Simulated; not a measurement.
Rb3NbO4

```cif
data_structure
_symmetry_space_group_name_H-M 'P 1'
_symmetry_Int_Tables_number 1
_cell_length_a 3.4417
_cell_length_b 3.4417
_cell_length_c 11.9381
_cell_angle_alpha 90.000
_cell_angle_beta 90.000
_cell_angle_gamma 90.000
_cell_volume 141.41
loop_
_atom_site_label
_atom_site_type_symbol
_atom_site_fract_x
_atom_site_fract_y
_atom_site_fract_z
_atom_site_occupancy
Rb1 Rb 0.50000 0.50000 0.74815 1
Rb2 Rb 0.00000 0.00000 0.50000 1
Rb3 Rb 0.50000 0.50000 0.25185 1
Nb1 Nb 0.00000 0.00000 0.00000 1
O1 O 0.00000 0.00000 0.15548 1
O2 O 0.50000 0.50000 0.00000 1
O3 O 0.00000 0.00000 0.84452 1
O4 O 0.50000 0.50000 0.50000 1
```

Space group P4/mmm; a cell that goes back to a database of computed crystals (as listed there, or changed since), not necessarily the ambient phase; started from the Ca3CdO4-123 prototype, which need not be the ambient phase.

These are results of an electronic-structure code, DFT, PBEsol, plane waves, PAW, not measurements.

Core electrons are frozen (PAW), and the valence fields are smoothed inside the atomic spheres.

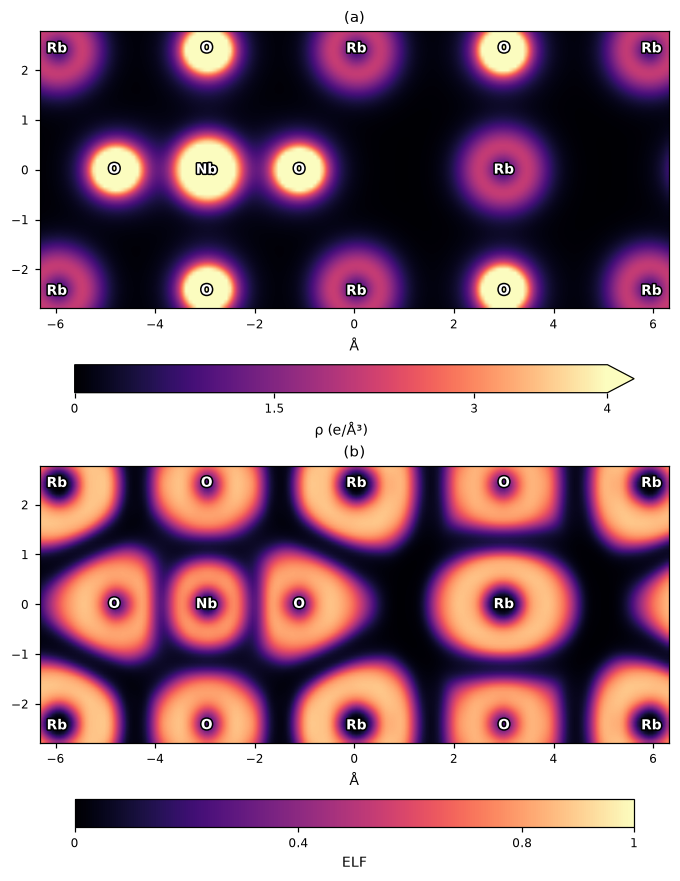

Figure 1. (a) valence pseudo-density; (b) ELF on the (110) plane of the conventional cell.

**What do the fields say about this system?**

- The plane passes through Rb, Nb and O nuclei.
- Nb–O (1.86 Å): ρ at the midpoint is about 1.3 e/Å³; the ELF peaks at about 0.80 in the valence shell of O, 0.5 Å from its nucleus, and drops to about 0.30 between the two atoms (no shared electron pair shows on this line).
- Rb–O (2.43 Å): ρ at the midpoint is about 0.33 e/Å³; the ELF is about 0.15 at the midpoint (a closed-shell, largely ionic contact).
- Rb–O (2.69 Å): ρ is about 0.18 e/Å³ halfway; the ELF is about 0.10 at the midpoint; a closed-shell, largely ionic contact.
- Between the atoms the lowest density in this plane is 0.01 e/Å³.
- The features right at Rb and Nb lie inside the PAW spheres, where the map follows smoothed inner orbitals and isn't to be read closely.

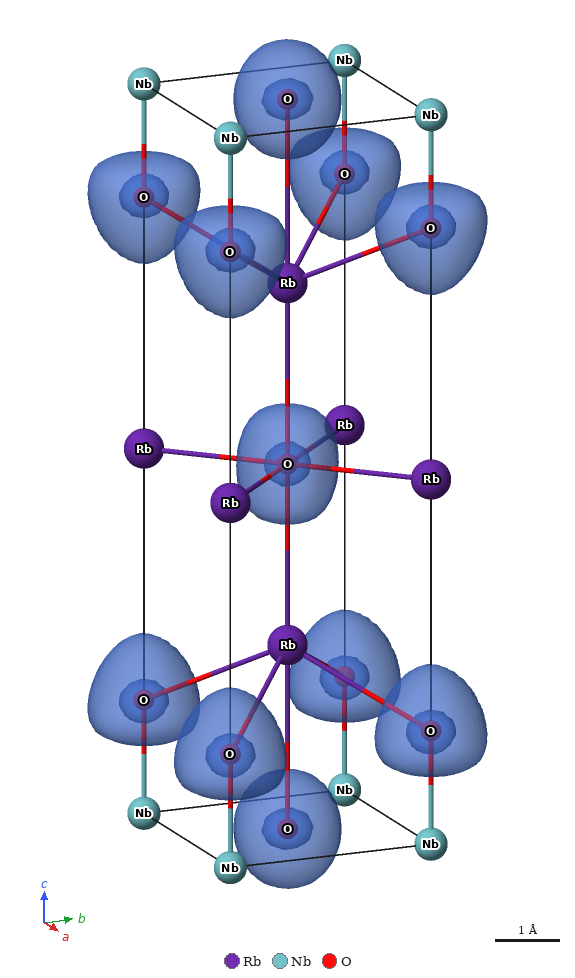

Figure 2. Isosurface of the electron localisation function at 0.7 (blue), seen slightly off an axis. Core shells and regions of very low density are left out. Sticks mark near contacts.

**Identify the bonds, lone pairs and shells in this picture.**

The surface consists of four regions wrapped around O (the valence shell of each), counted in one cell of 8 atoms. Regions shared between cells count once.

The PBEsol relaxation behind this (8 atoms in its input) took 53 s of wall time on 4 threads of Arm Neoverse V1, with a peak memory of 0.62 GiB. The command was `dft run input.yaml --threads 4 --pin off --max-ram 4608MiB --backend cpu --events-out ev --progress --plain --runs-dir out`. The host was shared, and the program was a development build.
